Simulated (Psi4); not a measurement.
## Run report: AlBH2OF2, single-point calculation

The run: single-point calculation of AlBH2OF2, SMILES O[B](F)[AlH][F]. Method and program: wB97X-D/def2-SVP, RKS (Psi4 1.11).

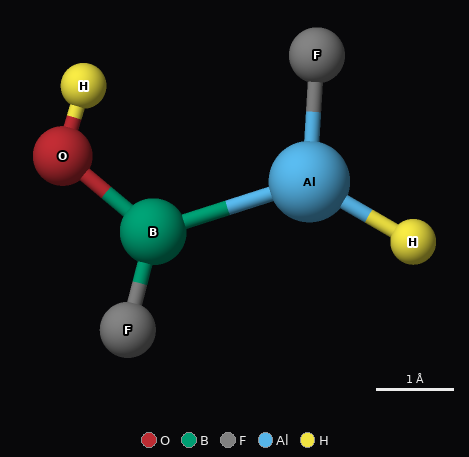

The structure (ball-and-stick view, seen at a tilt). Sticks mark near contacts. Bond lengths as drawn: Al–B 2.15 Å, Al–F 1.66 Å, Al–H 1.58 Å, B–F 1.33 Å, B–O 1.55 Å and H–O 0.96 Å.

The input (run.py):
```python
import psi4

psi4.set_memory(1600000000)
psi4.set_num_threads(1)
psi4.core.set_output_file('run.log', False)

molecule = psi4.geometry("""
0 1
O      0.454875    -0.090131     1.956495
B      0.511800    -0.675600     0.519100
F      1.170800    -1.824800     0.394500
Al    -0.411500     0.301600    -1.162100
F     -1.152700     1.713100    -0.697800
H     -0.027325     0.738669     2.012495
H     -0.499600    -0.078200    -2.693300
symmetry c1
""")

options = {'basis': 'def2-SVP', 'reference': 'rks'}
psi4.set_options(options)

E = psi4.energy('wb97x-d')
print(f'wb97x-d energy: {E:.10f} Eh')
```

Machine: 1 thread of AMD EPYC (Zen 3), 176 GiB of memory available, shared host.

Launch command:
```bash
python run.py
```

Output:
```
=> Loading Basis Set <=

    Name: DEF2-SVP
    Role: ORBITAL
    Keyword: BASIS

   => WB97X-D: Empirical Dispersion <=

    Chai and Head-Gordon Dispersion Correction

        s6 =       1.000000

         ---------------------------------------------------------
                                   SCF
                              RKS Reference
                        1 Threads,   1525 MiB Core
         ---------------------------------------------------------

  ==> Geometry <==

    Molecular point group: c1
    Full point group: C1

    Geometry (in Angstrom), charge = 0, multiplicity = 1:

       Center              X                  Y                   Z               Mass
    ------------   -----------------  -----------------  -----------------  -----------------
         O            0.437638831637    -0.066743568924     1.964949341775    15.994914619570
         B            0.494563831637    -0.652212568924     0.527554341775    11.009305360000
         F            1.153563831637    -1.801412568924     0.402954341775    18.998403162730
         AL          -0.428736168363     0.324987431076    -1.153645658225    26.981538530000
         F           -1.169936168363     1.736487431076    -0.689345658225    18.998403162730
         H           -0.044561168363     0.762056431076     2.020949341775     1.007825032230
         H           -0.516836168363    -0.054812568924    -2.684845658225     1.007825032230

  Running in c1 symmetry.

  Rotational constants: A =      0.21546  B =      0.07162  C =      0.05375 [cm^-1]
  Rotational constants: A =   6459.46709  B =   2146.98664  C =   1611.39559 [MHz]
  Nuclear repulsion =  185.239826798767041

  Charge       = 0
  Multiplicity = 1
  Electrons    = 46
  Nalpha       = 23
  Nbeta        = 23

  ==> Algorithm <==

  SCF Algorithm Type is DF.
  DIIS enabled.
  MOM disabled.
  Fractional occupation disabled.
  Guess Type is SAD.
  Energy threshold   = 1.00e-06
  Density threshold  = 1.00e-06
  Integral threshold = 1.00e-12

  ==> Primary Basis <==

  Basis Set: DEF2-SVP
    Blend: DEF2-SVP
    Number of shells: 38
    Number of basis functions: 84
    Number of Cartesian functions: 89
    Spherical Harmonics?: true
    Max angular momentum: 2

  ==> DFT Potential <==

   => LibXC <=

    Version 7.1.2

   => Composite Functional: WB97X-D <=

    wB97X-D Hyb-GGA Exchange-Correlation Functional

    Deriv               =              1
    GGA                 =           TRUE
    Meta                =          FALSE

    Exchange Hybrid     =           TRUE
    MP2 Hybrid          =          FALSE

   => Exchange-Correlation Functionals <=

    1.0000   wB97X-D range-separated functional

   => Exact (HF) Exchange <=

    0.7780            HF,LR [omega = 0.2000]
    0.2220               HF

   => LibXC Density Thresholds  <==

    XC_HYB_GGA_XC_WB97X_D:  1.00E-14

   => Molecular Quadrature <=

    Radial Scheme          =       TREUTLER
    Pruning Scheme         =           NONE
    Nuclear Scheme         =       TREUTLER

    Blocking Scheme        =         OCTREE
    BS radius alpha        =              1
    Pruning alpha          =              1
    Radial Points          =             75
    Spherical Points       =            302
    Total Points           =         152418
    Total Blocks           =           1217
    Max Points             =            256
    Max Functions          =             81
    Weights Tolerance      =       1.00E-15

   => Loading Basis Set <=

    Name: (DEF2-SVP AUX)
    Role: JKFIT
    Keyword: DF_BASIS_SCF

  ==> Integral Setup <==

  DFHelper Memory: AOs need 0.073 GiB; user supplied 0.857 GiB.
  SCF_SUBTYPE=INCORE selected. In-core MEM_DF algorithm will be used.
  Using in-core AOs.

  ==> MemDFJK: Density-Fitted J/K Matrices <==

    J tasked:                   Yes
    K tasked:                   Yes
    wK tasked:                  Yes
    Omega:                2.000E-01
    Memory [MiB]:               877
    Algorithm:                 Core
    Schwarz Cutoff:           1E-12
    Mask sparsity (%):       5.7823
    Fitting Condition:        1E-10

   => Auxiliary Basis Set <=

  Basis Set: (DEF2-SVP AUX)
    Blend: DEF2-UNIVERSAL-JKFIT
    Number of shells: 150
    Number of basis functions: 470
    Number of Cartesian functions: 563
    Spherical Harmonics?: true
    Max angular momentum: 4

  Cached 100.0% of DFT collocation blocks in 0.261 [GiB].

  Minimum eigenvalue in the overlap matrix is 1.2676609642E-02.
  Reciprocal condition number of the overlap matrix is 2.9648132918E-03.
    Using symmetric orthogonalization.

  ==> Pre-Iterations <==

  SCF Guess: Superposition of Atomic Densities via on-the-fly atomic UHF (no occupation information).

   -------------------------
    Irrep   Nso     Nmo
   -------------------------
     A         84      84
   -------------------------
    Total      84      84
   -------------------------

  ==> Iterations <==

                           Total Energy        Delta E     RMS |[F,P]|

   @DF-RKS iter SAD:  -541.80750164219319   -5.41808e+02   0.00000e+00
   @DF-RKS iter   1:  -542.94533141928457   -1.13783e+00   8.60668e-03 ADIIS/DIIS
   @DF-RKS iter   2:  -542.82898659934187    1.16345e-01   1.11363e-02 ADIIS/DIIS
   @DF-RKS iter   3:  -543.13316619728243   -3.04180e-01   6.87560e-04 ADIIS/DIIS
   @DF-RKS iter   4:  -543.13421415926689   -1.04796e-03   3.97962e-04 ADIIS/DIIS
   @DF-RKS iter   5:  -543.13458367233329   -3.69513e-04   7.26195e-05 DIIS
   @DF-RKS iter   6:  -543.13460205064098   -1.83783e-05   1.68310e-05 DIIS
   @DF-RKS iter   7:  -543.13460320981687   -1.15918e-06   7.78096e-06 DIIS
   @DF-RKS iter   8:  -543.13460339661833   -1.86801e-07   2.14383e-06 DIIS
   @DF-RKS iter   9:  -543.13460342777182   -3.11535e-08   5.01687e-07 DIIS
  Energy and wave function converged.

  ==> Post-Iterations <==

   Electrons on quadrature grid:
      Ntotal   =   46.0000499909 ; deviation = 4.999e-05

    Orbital Energies [Eh]
    ---------------------

    Doubly Occupied:

       1A    -56.203910     2A    -24.833914     3A    -24.778503
       4A    -19.273319     5A     -6.964601     6A     -4.277662
       7A     -2.824311     8A     -2.818556     9A     -2.814590
      10A     -1.306631    11A     -1.224143    12A     -1.078482
      13A     -0.661473    14A     -0.604126    15A     -0.564414
      16A     -0.558879    17A     -0.536914    18A     -0.505247
      19A     -0.497110    20A     -0.481653    21A     -0.447746
      22A     -0.416460    23A     -0.364139

    Virtual:

      24A     -0.018216    25A      0.081312    26A      0.084411
      27A      0.097680    28A      0.139266    29A      0.183640
      30A      0.219485    31A      0.257088    32A      0.316238
      33A      0.373217    34A      0.397383    35A      0.409703
      36A      0.443818    37A      0.464025    38A      0.468565
      39A      0.509953    40A      0.514813    41A      0.546499
      42A      0.602221    43A      0.687918    44A      0.706382
      45A      0.789655    46A      0.935683    47A      1.035421
      48A      1.092750    49A      1.141990    50A      1.181578
      51A      1.188423    52A      1.250906    53A      1.342969
      54A      1.348960    55A      1.370224    56A      1.371847
      57A      1.402980    58A      1.431864    59A      1.473390
      60A      1.513997    61A      1.568727    62A      1.627587
      63A      1.660249    64A      1.698975    65A      1.747385
      66A      1.808654    67A      1.866779    68A      2.149122
      69A      2.315287    70A      2.828029    71A      2.985401
      72A      3.047502    73A      3.126673    74A      3.158482
      75A      3.180430    76A      3.185216    77A      3.241714
      78A      3.246739    79A      3.293868    80A      3.391117
      81A      3.468594    82A      3.570819    83A      3.807549
      84A      3.876455

    Final Occupation by Irrep:
              A
    DOCC [    23 ]
    NA   [    23 ]
    NB   [    23 ]

  @DF-RKS Final Energy:  -543.13460342777182

   => Energetics <=

    Nuclear Repulsion Energy =            185.2398267987670408
    One-Electron Energy =               -1122.8939749352111903
    Two-Electron Energy =                 432.1764706870286545
    DFT Exchange-Correlation Energy =     -37.6548618066991736
    Empirical Dispersion Energy =          -0.0020641716571199
    VV10 Nonlocal Energy =                  0.0000000000000000
    Total Energy =                       -543.1346034277718218

Computation Completed

Properties will be evaluated at   0.000000,   0.000000,   0.000000 [a0]

Properties computed using the SCF density matrix

 Multipole Moments:

 ------------------------------------------------------------------------------------
     Multipole            Electronic (a.u.)      Nuclear  (a.u.)        Total (a.u.)
 ------------------------------------------------------------------------------------

 L = 1.  Multiply by 2.5417464519 to convert [e a0] to [Debye]
 Dipole X            :          0.4185495           -0.5827703           -0.1642208
 Dipole Y            :         -0.9178115            1.0445326            0.1267211
 Dipole Z            :         -0.6511876            0.2240360           -0.4271516
 Magnitude           :                                                    0.4748528

 ------------------------------------------------------------------------------------

	total time  =          8 seconds =       0.13 minutes
```

Standard output:
```
wb97x-d energy: -543.1346034278 Eh
```

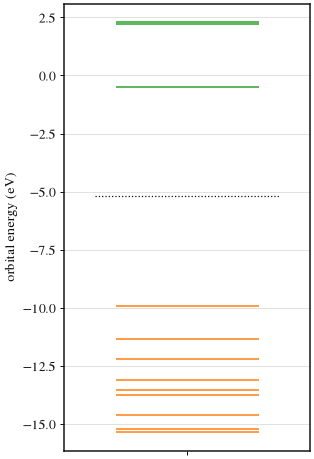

Orbital energies near the frontier; the dotted line parts filled from empty levels, and levels within 0.02 eV of each other stand side by side. Highest filled −9.91 eV, lowest empty −0.50 eV, 9.41 eV apart.

Results in brief:

- outcome: converged
- total energy: −543.134603 hartree
- dispersion energy: −0.002064 hartree
- basis functions: 84
- HOMO: −9.91 eV
- LUMO: −0.50 eV
- dipole moment: 1.21 D
- wall time: 9.3 s
- peak memory: 0.54 GiB
